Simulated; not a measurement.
# Relaxation around a Cu interstitial in BAs

A Cu interstitial in BAs, a crystal with space group F4̄3m: charge state +1, in a supercell of 55 atoms. The atoms were relaxed with r²SCAN.

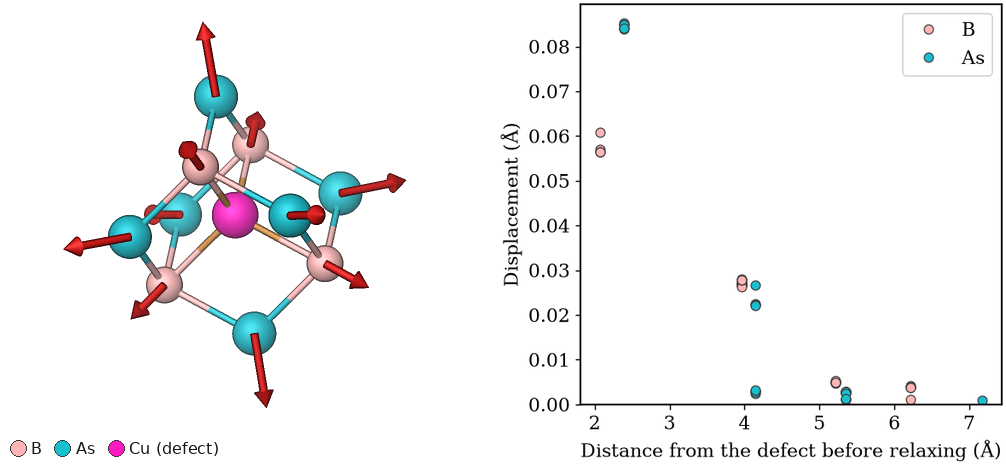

Left: the surroundings of the defect before relaxing, with arrows 18 times as long as the displacements. Right: how far each other atom moves.

The nearest neighbours of the Cu atom are four B. Their distance from it grows from 2.07 to 2.13 Å on average. The largest displacement of another atom is 0.09 Å; beyond 5.1 Å, half the shortest distance between a defect and its periodic image, no atom moves by more than 0.01 Å.

Cost of the run (relaxation of atoms, r2SCAN, CuB27As27, 55 atoms, charge +1, k-mesh 2×2×2, cutoff 500 eV): 4.4 min of wall time on 8 threads of Intel Xeon Platinum 8259CL at 2.50GHz (Skylake/Cascade Lake), shared host.
